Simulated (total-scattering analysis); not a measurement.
# Neighbours and bond angles in glassy 82Ta₂O₅–18SiO₂ (mol %)

Glassy 82Ta₂O₅–18SiO₂ (mol %) at 300 K, in a periodic box of 69 atoms; ab initio molecular dynamics, DFT, PBE, plane waves, PAW, Langevin thermostat, no spin, fixed volume, run in the unnamed code. The density is 6.75 g/cm³. All curves are averages over 1.7 ps. That is long enough for bond lengths and angles, too short for slow changes of the network. How it was made: atoms packed at random with minimum distances, then run at 3000, 1860 and 990 K in turn at this level with a cheaper basis. A quench of picoseconds leaves more of the melt's disorder than a real glass has.

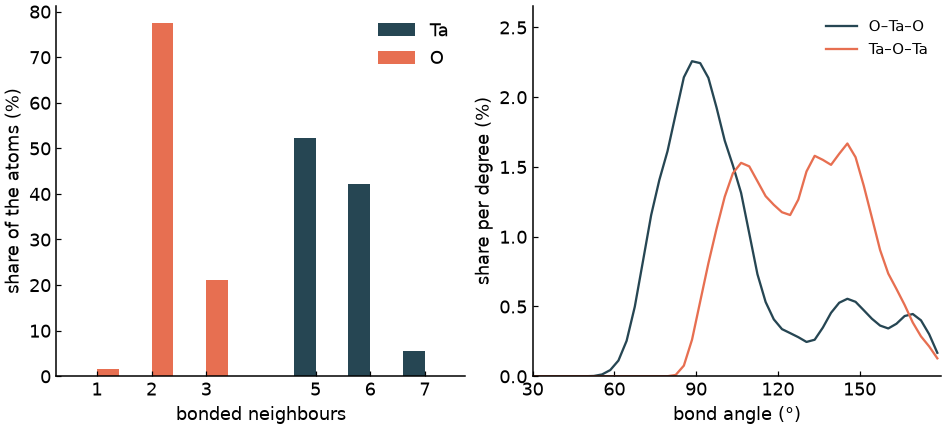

Two atoms count as bonded up to 2.08 Å for Si–O and 2.76 Å for Ta–O, each the first minimum of its pair function. Si has no bars, having too few atoms. 52 % of the Ta atoms have five neighbours (5.53 on average). 77 % of the O atoms have two neighbours (2.20 on average). The O–Ta–O angle is most often about 89°. Four in five Ta–O–Ta angles lie between 99° and 156°.

Values given without a source come from calculations.

Measured cost: 6.6 min on 1 × NVIDIA GB200 (shared by up to 3 runs) with 16 threads of Arm Neoverse V2, shared host (unnamed code, dynamics of 1500 steps, PBE, Ta18Si2O49, 69 atoms, k-mesh 1×1×1, cutoff 420 eV).
